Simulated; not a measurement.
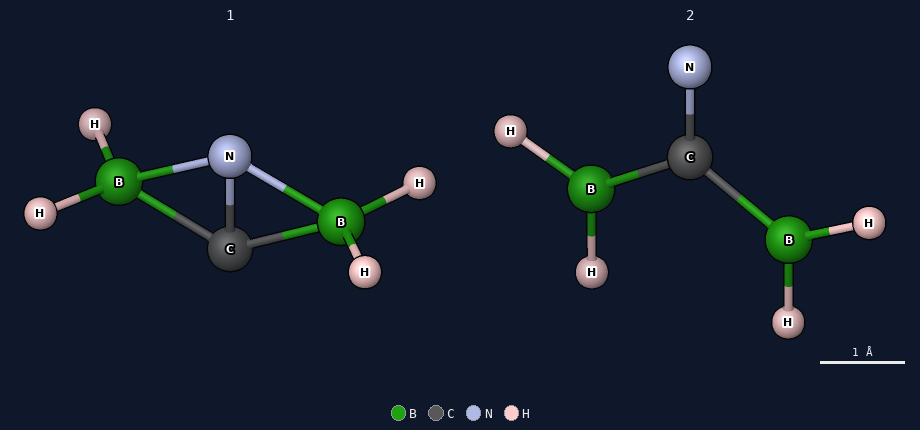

Two geometries of CH4B2N (charge −1), drawn at one scale. One is the start of a relaxation, the other its converged end. A ball-and-stick model, seen at a tilt.

These are results of RKS PBE0-D4/def2-TZVPD, not measurements. Set-up: force threshold 0.005 eV/Å; at most 200 steps.

Q: Which geometry has the lower energy?

A: Structure 1 is the relaxed one. Over 23 geometry steps the energy falls by 2.492 eV. The largest force component goes from 0.58 to 0.00065 eV/Å. The largest moves after the best rigid fit, 2.00 Å, are those of H atoms. By element the largest moves are H 2.00 Å, C 1.31 Å, N 1.28 Å, B 0.26 Å. Near-neighbour distances that change, for instance: B–N 2.479 → 1.547 Å, C–N 1.289 → 1.325 Å, B–H 1.191 → 1.221 Å, B–C 1.544 → 1.559 Å. New bonds form, among them: B–N (2.48 → 1.55 Å). Among the angles between lasting bonds that change: B–C–N 121.8° → 64.3°, B–C–B 116.3° → 128.6°.

The PBE0-D4/def2-TZVPD relaxation behind this (8 atoms in its input) took 90 s of wall time on 2 threads of Arm Neoverse V2. Launch command: `dft run in.yaml --threads 2 --pin off --events-out ev --progress --plain --max-ram 4352MiB`. The host was shared with other jobs. The program was a development build.
